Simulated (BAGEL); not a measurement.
# C4H6 (SMILES C1[C@H]2C[C@@H]12): HF/6-31G(d) (density fitting with qzvpp-jkfit, spherical functions)

What is the vertical singlet–triplet gap of C4H6 at HF/6-31G* (density fitting with qzvpp-jkfit, spherical functions)? 

The calculation is run with BAGEL 1.2.2.

### Step 1. The system as given

C4H6 has 10 atoms, charge 0, and is taken as a singlet. SMILES: `C1[C@H]2C[C@@H]12`. The shape is that of a GFN2-xTB optimisation.

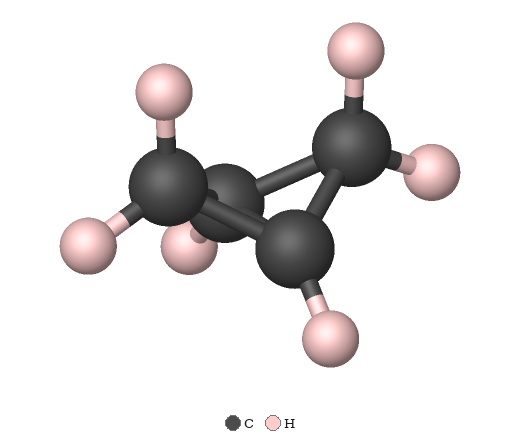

Viewed from a chosen angle; carbon dark grey, hydrogen pink.

### Step 2. A single-point energy at HF/6-31G(d) (density fitting with qzvpp-jkfit, spherical functions)

The input, calc.json:

```json
{ "bagel": [

{
  "title": "molecule",
  "basis": "6-31gs.json",
  "df_basis": "qzvpp-jkfit",
  "angstrom": true,
  "geometry": [
    { "atom": "C", "xyz": [    0.544880,   -0.742550,   -0.691730 ] },
    { "atom": "C", "xyz": [   -0.692000,    0.062560,   -0.451170 ] },
    { "atom": "C", "xyz": [   -0.480460,    0.245500,    1.017760 ] },
    { "atom": "C", "xyz": [    0.612410,    0.556880,    0.045450 ] },
    { "atom": "H", "xyz": [    0.684930,   -1.666670,   -0.141040 ] },
    { "atom": "H", "xyz": [    0.940600,   -0.774640,   -1.699860 ] },
    { "atom": "H", "xyz": [   -1.439200,    0.438750,   -1.116520 ] },
    { "atom": "H", "xyz": [   -0.388160,   -0.632980,    1.647760 ] },
    { "atom": "H", "xyz": [   -0.979470,    1.075860,    1.502540 ] },
    { "atom": "H", "xyz": [    1.196470,    1.437290,   -0.113180 ] }
  ]
},
{
  "title": "hf"
},
{
  "title": "print",
  "file": "orbitals.molden",
  "orbitals": true
}

]}
```

The basis set 6-31G* is read from a file made from the Basis Set Exchange's data (not shown).

On the command line:

```console
$ BAGEL_NUM_THREADS=1 BAGEL calc.json > calc.out
```

What it wrote:

```text
* using 1 threads per process

  ===============================================================
  ===============================================================

  *** Geometry ***

  { "atom" : "C", "xyz" : [      1.029674,     -1.403216,     -1.307180 ] },
  { "atom" : "C", "xyz" : [     -1.307690,      0.118221,     -0.852588 ] },
  { "atom" : "C", "xyz" : [     -0.907938,      0.463928,      1.923288 ] },
  { "atom" : "C", "xyz" : [      1.157287,      1.052351,      0.085888 ] },
  { "atom" : "H", "xyz" : [      1.294330,     -3.149550,     -0.266527 ] },
  { "atom" : "H", "xyz" : [      1.777476,     -1.463857,     -3.212270 ] },
  { "atom" : "H", "xyz" : [     -2.719694,      0.829117,     -2.109917 ] },
  { "atom" : "H", "xyz" : [     -0.733516,     -1.196159,      3.113815 ] },
  { "atom" : "H", "xyz" : [     -1.850930,      2.033081,      2.839389 ] },
  { "atom" : "H", "xyz" : [      2.261001,      2.716084,     -0.213879 ] },

  Number of auxiliary basis functions:      408

  Since a DF basis is specified, we compute 2- and 3-index integrals:
    o Being stored without compression. Storage requirement is 0.015 GB

  Number of basis functions:       68
  Number of electrons      :       30

    * METHOD: MOLECULE                             0.15

  *** RHF ***

  === Nuclear Repulsion ===
   116.8917342896

      * DIIS with orbital gradients will be used.

  === RHF iteration (6-31gs.json) ===
      0       -154.76903331          0.01723458           0.03
      1       -154.85606290          0.00688761           0.03
      2       -154.86869934          0.00210013           0.03
      3       -154.86995825          0.00020810           0.03
      4       -154.86997298          0.00006415           0.03
      5       -154.86997435          0.00000727           0.03
      6       -154.86997440          0.00000226           0.03
      7       -154.86997441          0.00000062           0.03
      8       -154.86997441          0.00000011           0.03
      9       -154.86997441          0.00000003           0.03
     10       -154.86997441          0.00000001           0.03
     11       -154.86997441          0.00000000           0.03
    * SCF iteration converged.

    * Permanent dipole moment:
           (    0.029454,    -0.225275,     0.147783) a.u.

    * METHOD: HF                                   0.43

    * METHOD: PRINT                                0.01

  ===============================================================
```

It took 0.9 s on 1 thread of Intel Xeon 6975P-C (Granite Rapids), shared host; peak memory 0.082 GiB.

### Step 3. The triplet, same level

The input, job.json:

```json
{ "bagel" : [

{
  "title" : "molecule",
  "basis" : "6-31gs.json",
  "df_basis" : "qzvpp-jkfit",
  "angstrom" : "true",
  "geometry" : [
    { "atom" : "C", "xyz" : [       0.544880,      -0.742550,      -0.691730 ] },
    { "atom" : "C", "xyz" : [      -0.692000,       0.062560,      -0.451170 ] },
    { "atom" : "C", "xyz" : [      -0.480460,       0.245500,       1.017760 ] },
    { "atom" : "C", "xyz" : [       0.612410,       0.556880,       0.045450 ] },
    { "atom" : "H", "xyz" : [       0.684930,      -1.666670,      -0.141040 ] },
    { "atom" : "H", "xyz" : [       0.940600,      -0.774640,      -1.699860 ] },
    { "atom" : "H", "xyz" : [      -1.439200,       0.438750,      -1.116520 ] },
    { "atom" : "H", "xyz" : [      -0.388160,      -0.632980,       1.647760 ] },
    { "atom" : "H", "xyz" : [      -0.979470,       1.075860,       1.502540 ] },
    { "atom" : "H", "xyz" : [       1.196470,       1.437290,      -0.113180 ] }
  ]
},

{
  "title" : "uhf",
  "nopen" : 2
},

{
  "title" : "print",
  "file" : "orbitals.molden",
  "orbitals" : "true"
}

]}
```

The basis set 6-31G* is read from a file made from the Basis Set Exchange's data (not shown).

On the command line:

```console
$ BAGEL_NUM_THREADS=1 BAGEL job.json > job.out
```

What it wrote:

```text
* using 1 threads per process

  ===============================================================
  ===============================================================

  *** Geometry ***

  { "atom" : "C", "xyz" : [      1.029674,     -1.403216,     -1.307180 ] },
  { "atom" : "C", "xyz" : [     -1.307690,      0.118221,     -0.852588 ] },
  { "atom" : "C", "xyz" : [     -0.907938,      0.463928,      1.923288 ] },
  { "atom" : "C", "xyz" : [      1.157287,      1.052351,      0.085888 ] },
  { "atom" : "H", "xyz" : [      1.294330,     -3.149550,     -0.266527 ] },
  { "atom" : "H", "xyz" : [      1.777476,     -1.463857,     -3.212270 ] },
  { "atom" : "H", "xyz" : [     -2.719694,      0.829117,     -2.109917 ] },
  { "atom" : "H", "xyz" : [     -0.733516,     -1.196159,      3.113815 ] },
  { "atom" : "H", "xyz" : [     -1.850930,      2.033081,      2.839389 ] },
  { "atom" : "H", "xyz" : [      2.261001,      2.716084,     -0.213879 ] },

  Number of auxiliary basis functions:      408

  Since a DF basis is specified, we compute 2- and 3-index integrals:
    o Being stored without compression. Storage requirement is 0.015 GB

  Number of basis functions:       68
  Number of electrons      :       30

    * METHOD: MOLECULE                             0.11

  *** Open-shell HF ***

  === Nuclear Repulsion ===
   116.8917342896

      * DIIS with orbital gradients will be used.

  === UHF iteration (6-31gs.json) ===
      0       -154.46929780          0.03376047           0.04
      1       -154.57870285          0.01356829           0.05
      2       -154.59786182          0.00701459           0.06
      3       -154.60321786          0.00200205           0.06
      4       -154.60636316          0.00107027           0.06
      5       -154.60716263          0.00060604           0.06
      6       -154.60804551          0.00040076           0.06
      7       -154.60830128          0.00021381           0.06
      8       -154.60843103          0.00004597           0.06
      9       -154.60843823          0.00001953           0.06
     10       -154.60843978          0.00000982           0.06
     11       -154.60844018          0.00000368           0.06
     12       -154.60844028          0.00000135           0.06
     13       -154.60844029          0.00000073           0.06
     14       -154.60844029          0.00000027           0.05
     15       -154.60844029          0.00000009           0.05
     16       -154.60844029          0.00000004           0.05
     17       -154.60844029          0.00000002           0.05
     18       -154.60844029          0.00000001           0.05
     19       -154.60844029          0.00000001           0.05
    * SCF iteration converged.

    * S^2 (UHF) is 2.0178

    * Permanent dipole moment:
           (    0.024073,    -0.183313,     0.120398) a.u.

    * METHOD: UHF                                  1.17

    * METHOD: PRINT                                0.01

  ===============================================================
```

Run time: 1.6 s. Hardware: 1 thread of Intel Xeon 6975P-C (Granite Rapids), shared host; peak memory 0.08 GiB.

### Step 4. Results

Level: HF/6-31G* (density fitting with qzvpp-jkfit, spherical functions).

```
                                        quantity          value
                           singlet: total energy  -154.86997 Eh
                          singlet: dipole moment         0.69 D
                            singlet: HOMO energy       -9.72 eV
                            singlet: LUMO energy        7.07 eV
                          singlet: HOMO–LUMO gap       16.79 eV
                           triplet: total energy  -154.60844 Eh
                          triplet: dipole moment         0.56 D
                                   triplet: ⟨S²⟩          2.018
vertical energy of the triplet above the singlet       7.117 eV
```

In words: At this shape the triplet lies 7.12 eV (687 kJ/mol) above the singlet.
